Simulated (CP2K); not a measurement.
# CH7BP− (SMILES C[BH2-]P): MNDO

Aim: the vertical electron affinity of CH7BP− at MNDO, from 2 runs. 

The results are computed with CP2K 2026.2.

3 further runs of the same task are left out: 1 that didn't finish, 2 set aside as unsound or not needed.

### Step 1. Starting point

CH7BP− has 10 atoms, charge -1, and is taken as a singlet. SMILES: `C[BH2-]P`. The shape is that of a GFN2-xTB optimisation. This is one conformer, not always the lowest.

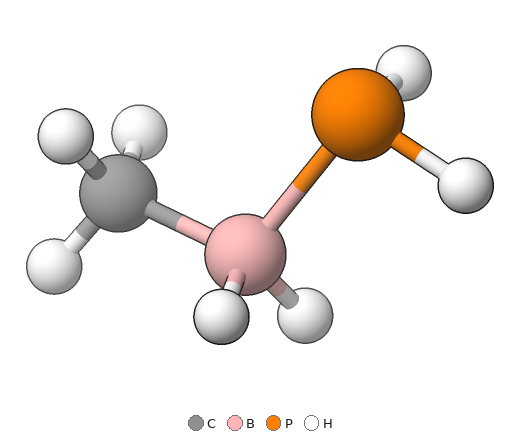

The structure, seen from a chosen angle (carbon grey, boron pink, phosphorus orange, hydrogen white).

### Step 2. Energy and forces at MNDO

File molecule.xyz:

```xyz
10

C     -0.888820     0.675340    -0.759280
B     -0.262620    -0.562590     0.111070
P      1.204330     0.147100     1.301550
H     -1.696100     0.332490    -1.414450
H     -0.141770     1.152530    -1.399220
H     -1.306730     1.458730    -0.122240
H     -1.083890    -1.040730     0.867320
H      0.226540    -1.418380    -0.595520
H      1.756180    -1.071550     1.665050
H      2.192880     0.327060     0.345730
```

File mol.inp:

```
&FORCE_EVAL
  METHOD QUICKSTEP
  &DFT
    CHARGE -1
    MULTIPLICITY 1
    &QS
      METHOD MNDO
      EPS_DEFAULT 1.0E-10
      &SE
        &COULOMB
          CUTOFF [angstrom] 50
          RC_RANGE [angstrom] 0
        &END COULOMB
        &EXCHANGE
          CUTOFF [angstrom] 50
          RC_RANGE [angstrom] 0
        &END EXCHANGE
      &END SE
    &END QS
    ! cluster boundary conditions
    &POISSON
      PERIODIC NONE
      POISSON_SOLVER ANALYTIC
    &END POISSON
    ! self-consistent field
    &SCF
      SCF_GUESS ATOMIC
      EPS_SCF 1.0E-06
      MAX_SCF 150
      ADDED_MOS 2
      &DIAGONALIZATION
        ALGORITHM STANDARD
      &END DIAGONALIZATION
      &MIXING
        METHOD DIRECT_P_MIXING
        ALPHA 0.4
      &END MIXING
    &END SCF
    ! extra output
    &PRINT
      &MOMENTS
        PERIODIC F
        REFERENCE COM
        MAX_MOMENT 1
      &END MOMENTS
      &MO ON
        ENERGIES T
        OCCUPATION_NUMBERS T
        NDIGITS 6
        &EACH
          QS_SCF 0
        &END EACH
        ADD_LAST NUMERIC
      &END MO
      &HIRSHFELD OFF
      &END HIRSHFELD
    &END PRINT
  &END DFT
  ! atoms, cell and kinds
  &SUBSYS
    ! vacuum box
    &CELL
      ABC [angstrom] 15.9 14.9 15.1
      PERIODIC NONE
    &END CELL
    &TOPOLOGY
      COORD_FILE_NAME molecule.xyz
      COORD_FILE_FORMAT XYZ
      &CENTER_COORDINATES
      &END CENTER_COORDINATES
    &END TOPOLOGY
  &END SUBSYS
  &PRINT
    &FORCES ON
    &END FORCES
  &END PRINT
&END FORCE_EVAL

&GLOBAL
  PROJECT_NAME mol
  RUN_TYPE ENERGY_FORCE
  PRINT_LEVEL MEDIUM
&END GLOBAL
```

Run with:

```console
$ OMP_NUM_THREADS=1 cp2k.psmp -i mol.inp > mol.out 2>&1
```

The log of the run:

```text
CP2K| version string:                                       CP2K version 2026.2
 CP2K| Input file name                                                   mol.inp

 GLOBAL| Basis set file name                                           BASIS_SET
 GLOBAL| Potential file name                                           POTENTIAL
 GLOBAL| Coordinate file name                                       molecule.xyz
 GLOBAL| Method name                                                        CP2K
 GLOBAL| Project name                                                        mol
 GLOBAL| Run type                                                   ENERGY_FORCE
 GLOBAL| FFT library                                                       FFTW3
 GLOBAL| Diagonalization library                                       ScaLAPACK
 GLOBAL| Global print level                                               MEDIUM
 GLOBAL| Total number of message passing processes                             1
 GLOBAL| Number of threads for this process                                    1
 GLOBAL| CPU model name                                                  UNKNOWN

 CELL| Volume [angstrom^3]:                                          3577.341000
 CELL| Vector a [angstrom]:      15.900     0.000     0.000   |a| =    15.900000
 CELL| Vector b [angstrom]:       0.000    14.900     0.000   |b| =    14.900000
 CELL| Vector c [angstrom]:       0.000     0.000    15.100   |c| =    15.100000
 CELL| Angle (b,c), alpha [degree]:                                    90.000000
 CELL| Angle (a,c), beta  [degree]:                                    90.000000
 CELL| Angle (a,b), gamma [degree]:                                    90.000000
 CELL| Numerically orthorhombic:                                             YES
 CELL| Periodicity                                                          NONE

 GENERATE|  Preliminary Number of Bonds generated:                             0
 GENERATE|  Achieved consistency in connectivity generation.

                                   2008 - 2015

 SEMIEMPIRICAL|                             Coulomb Integral cutoff/taper values
 SEMIEMPIRICAL| Cutoff [a.u.]                                             94.486
 SEMIEMPIRICAL| Taper  [a.u.]                                             94.486
 SEMIEMPIRICAL| Range  [a.u.]                                              0.000

 SEMIEMPIRICAL|                            Exchange Integral cutoff/taper values
 SEMIEMPIRICAL| Cutoff [a.u.]                                             94.486
 SEMIEMPIRICAL| Taper  [a.u.]                                             94.486
 SEMIEMPIRICAL| Range  [a.u.]                                              0.000

 ATOMIC KIND INFORMATION

  1. Atomic kind: C                                     Number of atoms:       1

     Orbital Basis Set                                             Carbon_STO-6G

       Number of orbital shell sets:                                           2
       Number of orbital shells:                                               2
       Number of primitive Cartesian functions:                               12
       Number of Cartesian basis functions:                                    4
       Number of spherical basis functions:                                    4
       Norm type:                                                              2

     AE Potential information for                                         Carbon
       Gaussian exponent of the core charge distribution:               3.373250
       Electronic configuration (s p d ...):                       2   2   0   0

  2. Atomic kind: B                                     Number of atoms:       1

     Orbital Basis Set                                              Boron_STO-6G

       Number of orbital shell sets:                                           2
       Number of orbital shells:                                               2
       Number of primitive Cartesian functions:                               12
       Number of Cartesian basis functions:                                    4
       Number of spherical basis functions:                                    4
       Norm type:                                                              2

     AE Potential information for                                          Boron
       Gaussian exponent of the core charge distribution:               2.974420
       Electronic configuration (s p d ...):                       2   1   0   0

  3. Atomic kind: P                                     Number of atoms:       1

     Orbital Basis Set                                         Phosphorus_STO-6G

       Number of orbital shell sets:                                           2
       Number of orbital shells:                                               2
       Number of primitive Cartesian functions:                               12
       Number of Cartesian basis functions:                                    4
       Number of spherical basis functions:                                    4
       Norm type:                                                              2

     AE Potential information for                                     Phosphorus
       Gaussian exponent of the core charge distribution:               1.779993
       Electronic configuration (s p d ...):                       2   3   0   0

  4. Atomic kind: H                                     Number of atoms:       7

     Orbital Basis Set                                           Hydrogen_STO-6G

       Number of orbital shell sets:                                           1
       Number of orbital shells:                                               1
       Number of primitive Cartesian functions:                                6
       Number of Cartesian basis functions:                                    1
       Number of spherical basis functions:                                    1
       Norm type:                                                              2

     AE Potential information for                                       Hydrogen
       Gaussian exponent of the core charge distribution:              12.500000
       Electronic configuration (s p d ...):                       1   0   0   0

 MOLECULE KIND INFORMATION

 All atoms are their own molecule, skipping detailed information

 TOTAL NUMBERS AND MAXIMUM NUMBERS

  Total number of            - Atomic kinds:                                   4
                             - Atoms:                                         10
                             - Shell sets:                                    13
                             - Shells:                                        13
                             - Primitive Cartesian functions:                 78
                             - Cartesian basis functions:                     19
                             - Spherical basis functions:                     19

  Maximum angular momentum of the orbital basis functions:                     1

 MODULE QUICKSTEP: ATOMIC COORDINATES IN ANGSTROM

   Atom Kind Element         X             Y             Z       Z(eff)     Mass
      1    1 C     6      6.812790      8.105165      6.665420   4.0000  12.0107
      2    2 B     5      7.438990      6.867235      7.535770   3.0000  10.8110
      3    3 P    15      8.905940      7.576925      8.726250   5.0000  30.9738
      4    4 H     1      6.005510      7.762315      6.010250   1.0000   1.0079
      5    4 H     1      7.559840      8.582355      6.025480   1.0000   1.0079
      6    4 H     1      6.394880      8.888555      7.302460   1.0000   1.0079
      7    4 H     1      6.617720      6.389095      8.292020   1.0000   1.0079
      8    4 H     1      7.928150      6.011445      6.829180   1.0000   1.0079
      9    4 H     1      9.457790      6.358275      9.089750   1.0000   1.0079
     10    4 H     1      9.894490      7.756885      7.770430   1.0000   1.0079

 SCF PARAMETERS         Density guess:                                    ATOMIC
                        --------------------------------------------------------
                        max_scf:                                             150
                        max_scf_history:                                       0
                        max_diis:                                              4
                        --------------------------------------------------------
                        eps_scf:                                        1.00E-06
                        eps_scf_history:                                0.00E+00
                        eps_diis:                                       1.00E-01
                        eps_eigval:                                     1.00E-05
                        --------------------------------------------------------
                        level_shift [a.u.]:                             0.000000
                        added MOs                                         2    0
                        --------------------------------------------------------
                        Mixing method:                           DIRECT_P_MIXING
                        --------------------------------------------------------
                        No outer SCF

 PW_GRID| Information for grid number                                          1
 PW_GRID| Cutoff [a.u.]                                                      1.0
 PW_GRID| spherical cutoff:                                                   NO
 PW_GRID|   Bounds   1             -7       7                Points:          15
 PW_GRID|   Bounds   2             -7       7                Points:          15
 PW_GRID|   Bounds   3             -7       7                Points:          15
 PW_GRID| Volume element (a.u.^3)   7.153         Volume (a.u.^3)     24141.0940
 PW_GRID| Grid span                                                    FULLSPACE

 POISSON| Solver                                                        ANALYTIC
 POISSON| Periodicity                                                       NONE

 Extrapolation method: initial_guess

 Number of electrons:                                                         20
 Number of occupied orbitals:                                                 10
 Number of molecular orbitals:                                                12

 Number of orbital functions:                                                 19
 Number of independent orbital functions:                                     19

 SCF WAVEFUNCTION OPTIMIZATION

  Step     Update method      Time    Convergence         Total energy    Change
  ------------------------------------------------------------------------------
     1 P_Mix/Diag. 0.40E+00    0.0     0.84589027       -11.6167819163 -1.16E+01
     2 P_Mix/Diag. 0.40E+00    0.0     0.51654782       -13.2748022277 -1.66E+00
     3 P_Mix/Diag. 0.40E+00    0.0     0.31188857       -14.5183802336 -1.24E+00
     4 P_Mix/Diag. 0.40E+00    0.0     0.18752080       -15.3574746342 -8.39E-01
     5 P_Mix/Diag. 0.40E+00    0.0     0.11242279       -15.8960308946 -5.39E-01
     6 P_Mix/Diag. 0.40E+00    0.0     0.06722411       -16.2327247378 -3.37E-01
     7 DIIS/Diag.  0.67E-02    0.0     0.13009861       -16.4401848447 -2.07E-01
     8 P_Mix/Diag. 0.40E+00    0.0     0.00162702       -16.7632763156 -3.23E-01
     9 DIIS/Diag.  0.16E-03    0.0     0.00171476       -16.7632794394 -3.12E-06
    10 DIIS/Diag.  0.25E-03    0.0     0.00061013       -16.7632871968 -7.76E-06
    11 DIIS/Diag.  0.40E-03    0.0     0.00078488       -16.7632861132  1.08E-06
    12 DIIS/Diag.  0.24E-03    0.0     0.00106235       -16.7632871524 -1.04E-06
    13 DIIS/Diag.  0.51E-03    0.0     0.00228249       -16.7632843702  2.78E-06
    14 DIIS/Diag.  0.46E-05    0.0     0.00000750       -16.7632880528 -3.68E-06
    15 DIIS/Diag.  0.21E-05    0.0     0.00000831       -16.7632880531 -2.11E-10
    16 DIIS/Diag.  0.23E-06    0.0     0.00000092       -16.7632880531 -6.11E-11

  *** SCF run converged in    16 steps ***

  Core-core repulsion energy [eV]:                            896.28484174725145
  Core Hamiltonian energy [eV]:                              -678.46558794512634
  Two-electron integral energy [eV]:                        -1347.94303942719148
  Electronic energy [eV]:                                   -1352.43710765872220

  Total energy [eV]:                                         -456.15226591147058

  Atomic reference energy [eV]:                               453.50796742363588
  Heat of formation [kcal/mol]:                               -60.97897659188268

 MO| EIGENVALUES AND OCCUPATION NUMBERS
 MO|
 MO|  Index      Eigenvalue [a.u.]        Eigenvalue [eV]             Occupation
 MO|      1              -0.955486             -26.000105               2.000000
 MO|      2              -0.587323             -15.981880               2.000000
 MO|      3              -0.477920             -13.004857               2.000000
 MO|      4              -0.339873              -9.248403               2.000000
 MO|      5              -0.333442              -9.073405               2.000000
 MO|      6              -0.302335              -8.226946               2.000000
 MO|      7              -0.256582              -6.981962               2.000000
 MO|      8              -0.222542              -6.055685               2.000000
 MO|      9              -0.213903              -5.820601               2.000000
 MO|     10              -0.165192              -4.495096               2.000000
 MO|     11               0.262598               7.145656               0.000000
 MO|     12               0.268024               7.293304               0.000000
 MO| Sum:                                                              20.000000
 MO| E(Fermi):           -0.165192 a.u.         -4.495096 eV
 MO| Band gap:            0.427790 a.u.         11.640751 eV

 POPULATION ANALYSIS

  # Atom   Element   Kind        Atomic population                    Net charge
       1      C         1                 3.923739                      0.076261
       2      B         2                 3.286970                     -0.286970
       3      P         3                 5.100989                     -0.100989
       4      H         4                 1.071263                     -0.071263
       5      H         4                 1.069866                     -0.069866
       6      H         4                 1.061381                     -0.061381
       7      H         4                 1.124177                     -0.124177
       8      H         4                 1.135589                     -0.135589
       9      H         4                 1.111113                     -0.111113
      10      H         4                 1.114913                     -0.114913
 # Total charge                          20.000000                     -1.000000

 SE_DIPOLE| Dipole type                                             non-periodic
 SE_DIPOLE| Moment [a.u.]          -0.54676231      -0.49856193       0.04886867
 SE_DIPOLE| Moment [Debye]         -1.38973104      -1.26721791       0.12421177
 SE_DIPOLE| Derivative [a.u.]       0.00000000       0.00000000       0.00000000

 ENERGY| Total FORCE_EVAL ( QS ) energy [hartree]            -16.763288053120771

 FORCES| Atomic forces [hartree/bohr]
 FORCES|   Atom     x               y               z               |f|
 FORCES|      1  1.94758935E-02 -3.44104120E-02  2.58363279E-02   4.72324329E-02
 FORCES|      2  5.13049760E-03  2.24970615E-02  4.53823893E-03   2.35167046E-02
 FORCES|      3 -1.80063960E-03 -3.55340968E-02 -3.57119275E-02   5.04108729E-02
 FORCES|      4 -1.00237023E-02 -6.32656228E-03 -7.73769003E-03   1.41552762E-02
 FORCES|      5  1.03544142E-02  5.36617713E-03 -8.71143794E-03   1.45567477E-02
 FORCES|      6 -5.60773871E-03  9.38800862E-03  9.21061615E-03   1.42974434E-02
 FORCES|      7  1.52206599E-02  6.79121248E-03 -1.15989533E-02   2.03057817E-02
 FORCES|      8 -6.44684615E-03  1.27383974E-02  1.20142851E-02   1.86593579E-02
 FORCES|      9 -1.07757811E-02  1.75265651E-02 -9.73910719E-04   2.05972436E-02
 FORCES|     10 -1.55267574E-02  1.96364892E-03  1.31344514E-02   2.04315914E-02
 FORCES| Sum     2.22044605E-16 -1.24900090E-16 -1.59594560E-16
 FORCES| Total atomic force                                       3.00623124E-16

 MEMORY| Estimated peak process memory [MiB]                                 138

 -------------------------------------------------------------------------------
 ----                             MULTIGRID INFO                            ----
 -------------------------------------------------------------------------------
 total grid count     :          1806              cutoff [a.u.]            1.00

 -------------------------------------------------------------------------------
 -                                                                             -
 -                                T I M I N G                                  -
 -                                                                             -
 -------------------------------------------------------------------------------
 SUBROUTINE                       CALLS  ASD         SELF TIME        TOTAL TIME
                                MAXIMUM       AVERAGE  MAXIMUM  AVERAGE  MAXIMUM
 CP2K                                 1  1.0    0.004    0.004    0.043    0.043
 qs_forces                            1  2.0    0.000    0.000    0.032    0.032
 qs_energies                          1  3.0    0.000    0.000    0.030    0.030
 scf_env_do_scf                       1  4.0    0.000    0.000    0.028    0.028
 scf_env_do_scf_inner_loop           16  5.0    0.001    0.001    0.028    0.028
 qs_scf_new_mos                      16  6.0    0.000    0.000    0.019    0.019
 calculate_dm_sparse                 16  7.0    0.000    0.000    0.012    0.012
 cp_dbcsr_plus_fm_fm_t               16  8.0    0.000    0.000    0.012    0.012
 dbcsr_multiply_generic              16  9.0    0.001    0.001    0.009    0.009
 rebuild_ks_matrix                   17  6.8    0.000    0.000    0.007    0.007
 build_se_fock_matrix                17  7.8    0.000    0.000    0.007    0.007
 qs_ks_update_qs_env                 16  6.0    0.000    0.000    0.006    0.006
 build_fock_matrix_coulomb           17  8.8    0.002    0.002    0.005    0.005
 qs_init_subsys                       1  2.0    0.001    0.001    0.005    0.005
 make_m2s                            32 10.0    0.000    0.000    0.005    0.005
 -------------------------------------------------------------------------------

 -------------------------------------------------------------------------------
```

Run time: 0.4 s. Hardware: 1 thread of Arm Neoverse N1, shared host; peak memory 0.14 GiB.

(Continued in part 2 of 2.)
